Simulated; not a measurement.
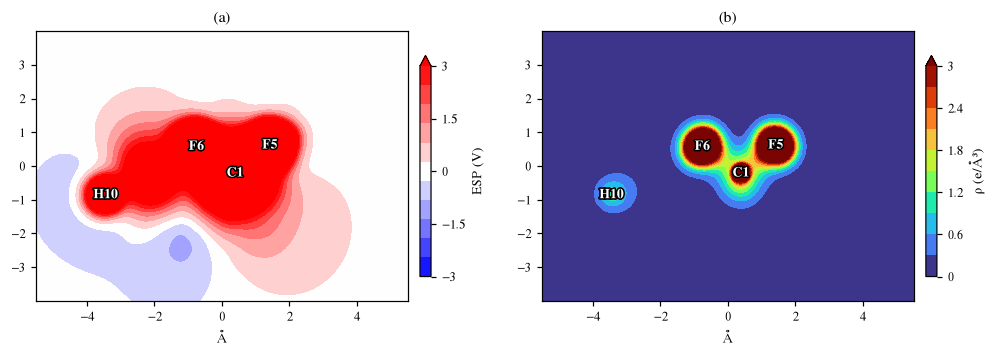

Figure. C2H4AlF3O (SMILES FC(F)(F)C[O][AlH2]). (a) electrostatic potential; (b) total electron density on the plane of atoms F5, C1 and F6.

Geometry: PBE0-D4/def2-SVP.

Theory: isolated molecule in a Gaussian basis; Kohn-Sham density functional theory, functional PBE0.

```xyz
11

C    -0.0057   -0.9223    0.8120
C    -0.9749    0.2096    0.5222
Al    0.8702    0.9579   -1.3192
F     0.7656   -0.7173    1.8629
F    -0.5746   -2.1060    0.9207
F     0.8685   -1.0021   -0.2793
O    -0.2908    1.2589   -0.0388
H    -1.7639   -0.2152   -0.1322
H    -1.4517    0.4869    1.4795
H     2.3108    1.5696   -1.1045
H     0.3116    0.4231   -2.7027
```

### Describe what can be read from this map.

The section cuts through C, F and H sites. C–F (1.32 Å): ρ at the midpoint is about 2.5 e/Å³. C–F (1.40 Å): ρ is about 2 e/Å³ halfway, with its minimum of 1.6 e/Å³ about 0.5 Å from C. Outside the dense part of the molecule the potential is most negative (−1.0 V) near O7, which lies off the plane.

Timing: the run behind this (11 atoms in its input) took 8.4 s (wall time) on 2 threads of Arm Neoverse V2. Launch command: `dft run input.yaml --threads 2 --pin off --max-ram 5220MiB --events-out events.jsonl --progress --plain --runs-dir runs`. The host was shared, so the time is rough. The program was a development build.
